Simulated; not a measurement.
# CH6BNO: molecular dynamics

The plan is to follow the molecule's vibrations and see whether its bonds hold. The start is relaxed first. Runs: 150 steps of 0.25 fs under a Langevin thermostat at 300 K; 40 steps of 2 fs under a Nosé-Hoover thermostat at 3000 K. SMILES of the start: CB(N)O.

Method: RKS B3LYP/def2-SVP.

**1. The system as given**

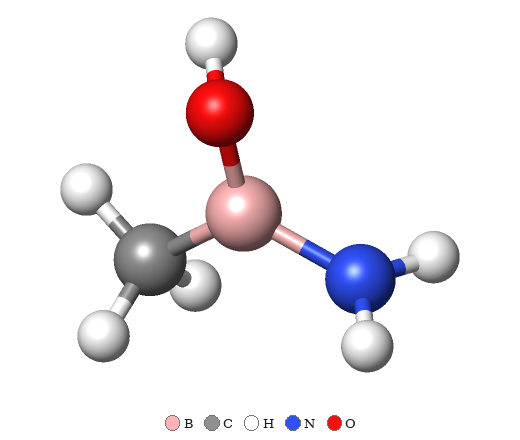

The starting structure, seen from a chosen angle (boron pink, carbon grey, hydrogen white, nitrogen blue, oxygen red).

Coordinates:

```xyz
10

B     0.0000    0.0000    0.0000
C     0.0000    0.0000    1.6000
H    -0.9996   -0.3092    1.9705
H     0.7676   -0.7111    1.9705
H     0.2320    1.0203    1.9705
N     1.3423    0.0000   -0.7750
H     1.8089   -0.9179   -1.0268
H     1.7937    0.9179   -1.0532
O    -1.2211    0.0000   -0.7050
H    -1.7308   -0.8467   -0.4965
```

**2. Preparing the start**

Input file input.yaml:

```yaml
crystal:
  periodic: [false, false, false]
  atoms:
    - { symbol: B, position_ang: [0.0, 0.0, 0.0] }
    - { symbol: C, position_ang: [0.0, 0.0, 1.6] }
    - { symbol: H, position_ang: [-0.9996, -0.3092, 1.9705] }
    - { symbol: H, position_ang: [0.7676, -0.7111, 1.9705] }
    - { symbol: H, position_ang: [0.232, 1.0203, 1.9705] }
    - { symbol: "N", position_ang: [1.3423, 0.0, -0.775] }
    - { symbol: H, position_ang: [1.8089, -0.9179, -1.0268] }
    - { symbol: H, position_ang: [1.7937, 0.9179, -1.0532] }
    - { symbol: O, position_ang: [-1.2211, 0.0, -0.705] }
    - { symbol: H, position_ang: [-1.7308, -0.8467, -0.4965] }
basis:
  gaussian: { orbitals: def2-SVP }
hamiltonian:
  xc: b3lyp
relax:
  f_tol: 0.02
  max_steps: 40
output:
  orbitals: {}
```

Launch:

```console
$ dft run input.yaml --threads 1 --pin off --max-ram 2048MiB --backend cpu --events-out ev --progress --plain --runs-dir out
```

What it wrote (excerpt; [...] marks lines left out):

```text
Warning: RAYON_NUM_THREADS=1 ignored (pool sized by the plan → 1); use --threads N
[...]
Functional definition: B3LYP
[...]
960 factors; integrals over basis functions are off by at most 4.5e-4 eV
[...]
mean field -5345.64195159 eV, -196.4487183147 hartree, gradient 2.0e-5 eV, S^2 0.000000; 0 other end points of the search recorded, 0 dependent functions left out
[...]
reference -5345.64217922 eV, -196.4487266800 hartree; 16, 16 occupied and 70, 70 virtual orbitals, 960 factors
relax step   1: F+E_penalty+E_count = -5345.64195159 eV  Δ(F+E_penalty+E_count) = +0.000e0 eV  max|allowed force component| = 2.013e0 eV/Å  Δτ_max = 0.0000 Å  (25 SCF iters, accepted)
[...]
relax step   4: F+E_penalty+E_count = -5346.55321112 eV  Δ(F+E_penalty+E_count) = -2.267e-1 eV  max|allowed force component| = 1.463e0 eV/Å  Δτ_max = 0.2000 Å  (27 SCF iters, accepted)
[...]
relax step   7: F+E_penalty+E_count = -5347.14710741 eV  Δ(F+E_penalty+E_count) = -2.143e-1 eV  max|allowed force component| = 1.100e0 eV/Å  Δτ_max = 0.2000 Å  (27 SCF iters, accepted)
[...]
relax step  10: F+E_penalty+E_count = -5347.39934211 eV  Δ(F+E_penalty+E_count) = -4.536e-3 eV  max|allowed force component| = 2.755e-1 eV/Å  Δτ_max = 0.0338 Å  (24 SCF iters, accepted)
[...]
relax step  12: F+E_penalty+E_count = -5347.40496010 eV  Δ(F+E_penalty+E_count) = -5.618e-3 eV  max|allowed force component| = 1.770e-1 eV/Å  Δτ_max = 0.0857 Å  (23 SCF iters, accepted)
[...]
relax step  13: F+E_penalty+E_count = -5347.40157060 eV  Δ(F+E_penalty+E_count) = +3.390e-3 eV  max|allowed force component| = 3.350e-1 eV/Å  Δτ_max = 0.0947 Å  (23 SCF iters, rejected (line search))
[...]
960 factors; integrals over basis functions are off by at most 4.1e-4 eV
```

**3. The log goes on: start relaxed**

The log, continued (excerpt; [...] marks lines left out):

```text
[...]
mean field -5347.40667587 eV, -196.5135707360 hartree, gradient 3.9e-5 eV, S^2 0.000000; 0 other end points of the search recorded, 0 dependent functions left out
[...]
reference -5347.40689325 eV, -196.5135787245 hartree; 16, 16 occupied and 70, 70 virtual orbitals, 960 factors
relax step  14: F+E_penalty+E_count = -5347.40667587 eV  Δ(F+E_penalty+E_count) = -1.716e-3 eV  max|allowed force component| = 6.956e-2 eV/Å  Δτ_max = 0.0474 Å  (24 SCF iters, accepted)
[...]
relax step  16: F+E_penalty+E_count = -5347.40709099 eV  Δ(F+E_penalty+E_count) = +7.337e-4 eV  max|allowed force component| = 1.991e-1 eV/Å  Δτ_max = 0.0732 Å  (23 SCF iters, rejected (line search))
[...]
relax step  18: F+E_penalty+E_count = -5347.40923485 eV  Δ(F+E_penalty+E_count) = -6.282e-4 eV  max|allowed force component| = 3.037e-2 eV/Å  Δτ_max = 0.0361 Å  (23 SCF iters, accepted)
[...]
Atom 0 at     0.115869    -0.228460    -0.029557 Å, force    -0.002119     0.009281     0.004577 eV/Å
Atom 1 at    -0.015546     0.094851     1.521726 Å, force    -0.003356    -0.002155     0.005782 eV/Å
Atom 2 at    -0.939157     0.665737     1.728516 Å, force     0.010613    -0.005868    -0.001242 eV/Å
Atom 3 at    -0.084910    -0.835985     2.113661 Å, force     0.001076     0.010088    -0.003758 eV/Å
Atom 4 at     0.827873     0.678088     1.924829 Å, force    -0.006808    -0.004959    -0.001686 eV/Å
Atom 5 at     1.222405     0.203804    -0.787108 Å, force     0.002160    -0.001848    -0.002703 eV/Å
Atom 6 at     1.309688     0.000446    -1.775886 Å, force    -0.000885    -0.000884     0.000288 eV/Å
Atom 7 at     1.989770     0.736005    -0.401538 Å, force    -0.001506    -0.000180     0.002176 eV/Å
Atom 8 at    -0.851224    -0.946742    -0.703133 Å, force     0.000393    -0.004415    -0.006508 eV/Å
Atom 9 at    -1.581769    -1.214444    -0.136511 Å, force     0.000432     0.000939     0.003074 eV/Å
Dipole moment:     0.076460     0.072310     0.114476 e Å
```

Run time: 86 s. Hardware: 1 thread of Arm Neoverse V1, shared host; peak memory 0.16 GiB.

The steps of the relaxation:

```
step  energy from step 1 (eV)  largest force component (eV/Å)
   1                   0.0000                          2.0134
   2                  -0.4394                          2.5236
   3                  -0.6846                          2.6497
   4                  -0.9113                          1.4632
   5                  -1.0890                          1.2745
   6                  -1.2909                          1.3250
   7                  -1.5052                          1.1002
   8                  -1.6799                          0.4961
   9                  -1.7529                          0.1781
  10                  -1.7574                          0.2755
 11x                  -1.7547                          0.6348
  12                  -1.7630                          0.1770
 13x                  -1.7596                          0.3350
  14                  -1.7647                          0.0696
  15                  -1.7659                          0.0429
 16x                  -1.7651                          0.1991
  17                  -1.7667                          0.0281
  18                  -1.7673                          0.0304
  19                  -1.7677                          0.0735
  20                  -1.7679                          0.0551
  21                  -1.7682                          0.0097
  22                  -1.7683                          0.0102
  23                  -1.7683                          0.0106
```

Step 1 is the start. 3 steps were tried and not accepted (marked x).

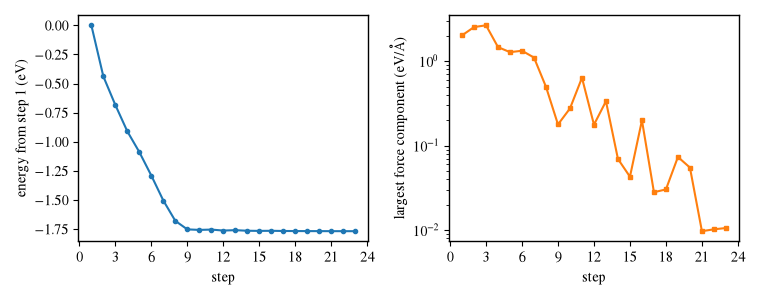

How energy and force went from step to step.

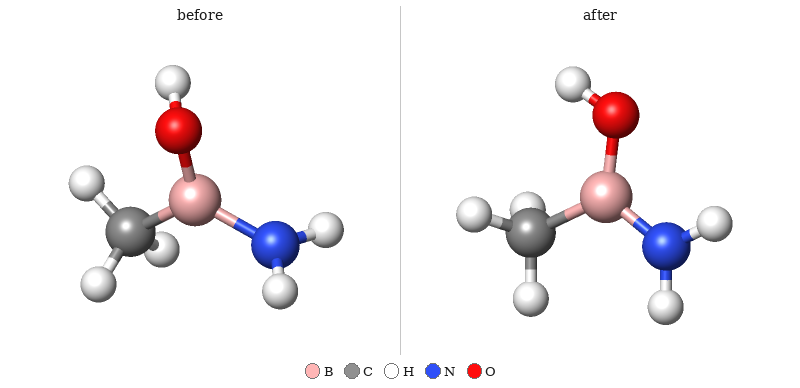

The structure before (left) and after (right), drawn at the same scale.

After: Bond lengths: B1–C2 1.590 Å, C2–H3 1.105 Å, C2–H4 1.105 Å, C2–H5 1.102 Å, B1–N6 1.409 Å, N6–H7 1.013 Å, N6–H8 1.010 Å, B1–O9 1.380 Å, O9–H10 0.963 Å. Angles: B1–C2–H3 110.9°, B1–C2–H4 110.9°, B1–C2–H5 113.7°, H3–C2–H4 106.4°, H3–C2–H5 107.3°, H4–C2–H5 107.3°, C2–B1–N6 121.8°, C2–B1–O9 121.6°, N6–B1–O9 116.6°, B1–N6–H7 122.1°, B1–N6–H8 123.6°, H7–N6–H8 114.4°, B1–O9–H10 112.9°.

**4. Run 1**

150 steps of 0.25 fs under a Langevin thermostat at 300 K, from the relaxed start.

Input file input.yaml:

```yaml
crystal:
  periodic: [false, false, false]
  atoms:
    - { symbol: B, position_ang: [0.115869, -0.22846, -0.029557] }
    - { symbol: C, position_ang: [-0.015546, 0.094851, 1.521726] }
    - { symbol: H, position_ang: [-0.939157, 0.665737, 1.728516] }
    - { symbol: H, position_ang: [-0.08491, -0.835985, 2.113661] }
    - { symbol: H, position_ang: [0.827873, 0.678088, 1.924829] }
    - { symbol: "N", position_ang: [1.222405, 0.203804, -0.787108] }
    - { symbol: H, position_ang: [1.309688, 0.000446, -1.775886] }
    - { symbol: H, position_ang: [1.98977, 0.736005, -0.401538] }
    - { symbol: O, position_ang: [-0.851224, -0.946742, -0.703133] }
    - { symbol: H, position_ang: [-1.581769, -1.214444, -0.136511] }
basis:
  gaussian: { orbitals: def2-SVP }
hamiltonian:
  xc: b3lyp
md:
  timestep: 0.25
  n_steps: 150
  ensemble: nvt_langevin
  temperature: 300.0
  initial_velocities: maxwell_boltzmann
  seed: 834629
  friction: 0.001
```

Launch:

```console
$ dft run input.yaml --threads 1 --pin off --max-ram 2048MiB --backend cpu --events-out ev --progress --plain --runs-dir out
```

What it wrote (excerpt; [...] marks lines left out):

```text
Warning: RAYON_NUM_THREADS=1 ignored (pool sized by the plan → 1); use --threads N
[...]
[... 1 set-up line as earlier in the session ...]
[...]
960 factors; integrals over basis functions are off by at most 3.6e-4 eV
[...]
mean field -5347.41026371 eV, -196.5137025866 hartree, gradient 3.5e-5 eV, S^2 0.000000; 0 other end points of the search recorded, 0 dependent functions left out
[...]
reference -5347.41048277 eV, -196.5137106369 hartree; 16, 16 occupied and 70, 70 virtual orbitals, 960 factors
md step     0: t =     0.00 fs  T =   270.0 K  F+E_penalty+E_count = -5347.41026371 eV  E_kin = 0.349002 eV  (25 SCF iters)
[...]
md step    18: t =     4.50 fs  T =   168.4 K  F+E_penalty+E_count = -5347.27960924 eV  E_kin = 0.217690 eV  (22 SCF iters)
[...]
md step    36: t =     9.00 fs  T =   145.5 K  F+E_penalty+E_count = -5347.25666886 eV  E_kin = 0.188032 eV  (22 SCF iters)
[...]
md step    54: t =    13.50 fs  T =   165.1 K  F+E_penalty+E_count = -5347.27815519 eV  E_kin = 0.213356 eV  (23 SCF iters)
[...]
md step    72: t =    18.00 fs  T =   136.7 K  F+E_penalty+E_count = -5347.22647069 eV  E_kin = 0.176734 eV  (22 SCF iters)
md step    73: t =    18.25 fs  T =   128.9 K  F+E_penalty+E_count = -5347.21789072 eV  E_kin = 0.166590 eV  (22 SCF iters)
md step    74: t =    18.50 fs  T =   125.7 K  F+E_penalty+E_count = -5347.21093829 eV  E_kin = 0.162538 eV  (21 SCF iters)
```

**5. More of the same log: dynamics from the start**

Output, continued (excerpt; [...] marks lines left out):

```text
md step    75: t =    18.75 fs  T =   121.3 K  F+E_penalty+E_count = -5347.20623787 eV  E_kin = 0.156731 eV  (21 SCF iters)
[...]
md step    94: t =    23.50 fs  T =   166.9 K  F+E_penalty+E_count = -5347.27289842 eV  E_kin = 0.215692 eV  (21 SCF iters)
[...]
md step   113: t =    28.25 fs  T =   137.3 K  F+E_penalty+E_count = -5347.23711983 eV  E_kin = 0.177520 eV  (24 SCF iters)
[...]
md step   132: t =    33.00 fs  T =   179.4 K  F+E_penalty+E_count = -5347.29034522 eV  E_kin = 0.231955 eV  (22 SCF iters)
[...]
md step   149: t =    37.25 fs  T =   205.6 K  F+E_penalty+E_count = -5347.31613994 eV  E_kin = 0.265813 eV  (25 SCF iters)
[...]
md step   150: t =    37.50 fs  T =   206.7 K  F+E_penalty+E_count = -5347.31949092 eV  E_kin = 0.267130 eV  (25 SCF iters)
Total energy: -5347.31970783 eV, -196.5103747194 hartree
Atom 0 at     0.117737    -0.242625    -0.002523 Å, force     0.228093     0.184806    -1.175463 eV/Å
Atom 1 at     0.126555     0.180261     1.536217 Å, force     0.063851    -0.261500     0.199865 eV/Å
Atom 2 at    -0.872421     0.496016     1.896683 Å, force    -0.017655    -0.392497    -0.045943 eV/Å
Atom 3 at     0.494542    -0.681206     2.168889 Å, force    -0.282999     0.734953    -0.297360 eV/Å
Atom 4 at     0.742439     1.076150     1.732720 Å, force     0.308074    -0.273936    -0.039475 eV/Å
Atom 5 at     1.223066     0.029691    -0.881638 Å, force    -1.442710    -0.703268     0.032066 eV/Å
Atom 6 at     1.217507    -0.234555    -1.876505 Å, force     0.017012     0.182188     0.746201 eV/Å
Atom 7 at     2.040622     0.492217    -0.559293 Å, force     0.786565     0.401122     0.123980 eV/Å
Atom 8 at    -0.970219    -0.860809    -0.616475 Å, force     0.618040     0.171417     0.298999 eV/Å
Atom 9 at    -1.662983    -1.067318     0.011504 Å, force    -0.278271    -0.043284     0.157130 eV/Å
Dipole moment:     0.093704     0.050409     0.137614 e Å
```

Wall time 7.7 min (1 thread of Arm Neoverse V1, shared host); peak memory 0.15 GiB.

(Continued in part 2 of 2.)
